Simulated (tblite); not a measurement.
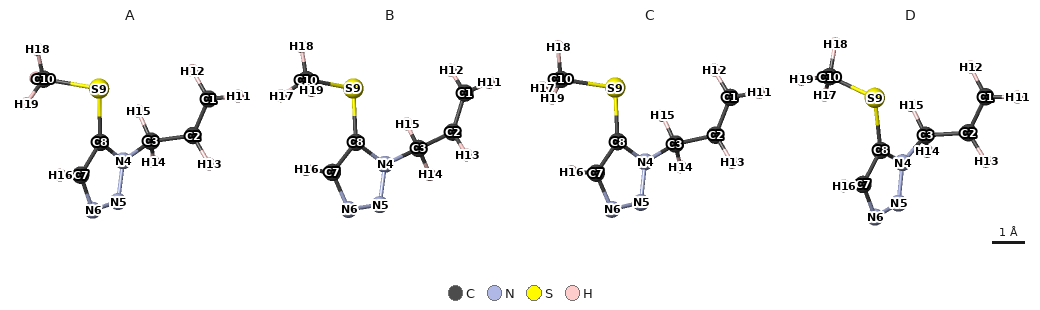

4 geometries from one relaxation of C₆H₉N₃S, in shuffled order. Style: ball-and-stick. Shown at a tilt.

Theory: tblite, GFN2-xTB geometry optimisation, gas phase. 

> Put them in the order of the run, from the start to the converged end.

D, A, C, B. They are steps 0, 69, 113, 192, at +12.8 kcal/mol, +2.17 kcal/mol, +1.09 kcal/mol relative to the last. The largest move after the best rigid fit is that of H19, 1.40 Å. Largest moves by element: H 1.40 Å, S 1.26 Å, C 0.75 Å, N 0.34 Å. Among the contacts that change: C8–S9 1.795 → 1.740 Å, N5–N6 1.319 → 1.279 Å, C10–H17 1.121 → 1.086 Å, C3–N4 1.464 → 1.439 Å. Bond angles that change, for instance: C7–C8–S9 125.0° → 134.0°, C8–S9–C10 107.3° → 99.6°, C3–N4–N5 128.5° → 122.5°. Groups turn about C8–S9 by about 85°, S9–C10 by about 35°. After 192 geometry steps the energy has fallen by 12.8 kcal/mol.

The GFN2-xTB geometry optimisation behind this (19 atoms in its input) took 1.3 s of wall time on one thread of Arm Neoverse V2, with a peak memory of 0.18 GiB. The host was shared with other jobs, which can slow a run.
